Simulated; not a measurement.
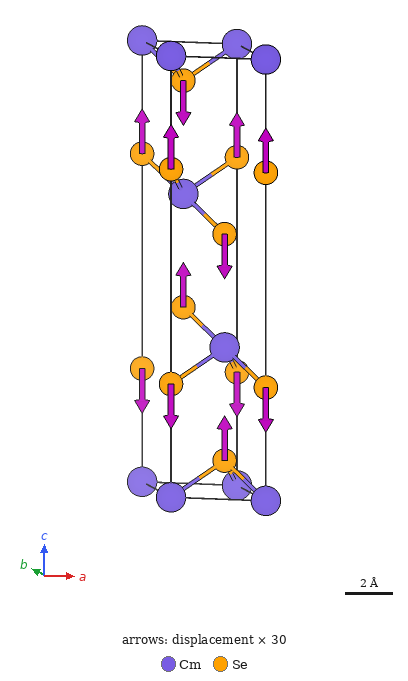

This is a relaxation of a crystal of CmSe2 (built on the CdCl2 type) (coarse preliminary run). The starting structure is drawn; purple arrows show the displacements (the part carried along by the change of the cell is left out), magnified 30 times.

A ball-and-stick model of the conventional cell (3 times the calculation's cell), seen slightly off an axis. Lengths and directions refer to the drawn axes.

Case: volume 33.213 Å^3/atom.

Level of theory: DFT PBE+U, scalar-relativistic, plane waves, PAW. (plane-wave cutoff 420 eV; k-point mesh 6 × 6 × 6; occupations gaussian; smearing width 0.05 eV; U Cm 4.0 eV; collinear spin; cell relaxed at fixed volume; force threshold 0.04 eV/Å; at most 40 steps)

Atoms of which element are displaced furthest, and by how much?

Selenium: up to 0.067 Å, against 0.000 Å for curium.

What did the optimiser do to the structure, and how much energy did it gain?

The largest moves relative to the cell, 0.067 Å, are those of Se atoms. Cm stays in place. The drawn cell changes at constant volume: a = b 4.216 → 4.301 Å (+2.0 %), c 19.415 → 18.659 Å (−3.9 %). Some distances before and after: Cm–Se 2.854 → 2.900 Å. The space group stays R-3m (No. 166). The energy falls by 13.6 meV per atom in 3 accepted moves (4 points after the start). The largest force component goes from 0.35 to 0.021 eV/Å. The pressure goes from 2.02 to −0.01 GPa. At 1 point the geometry stayed and the basis and grid were re-selected for the new cell (energy shift of less than 0.05 meV per atom at most each time). The run may lie on a higher electronic state than the lowest, so the end point isn't shown to be the ground-state structure. The run took roughly 100 core-seconds on a shared host.
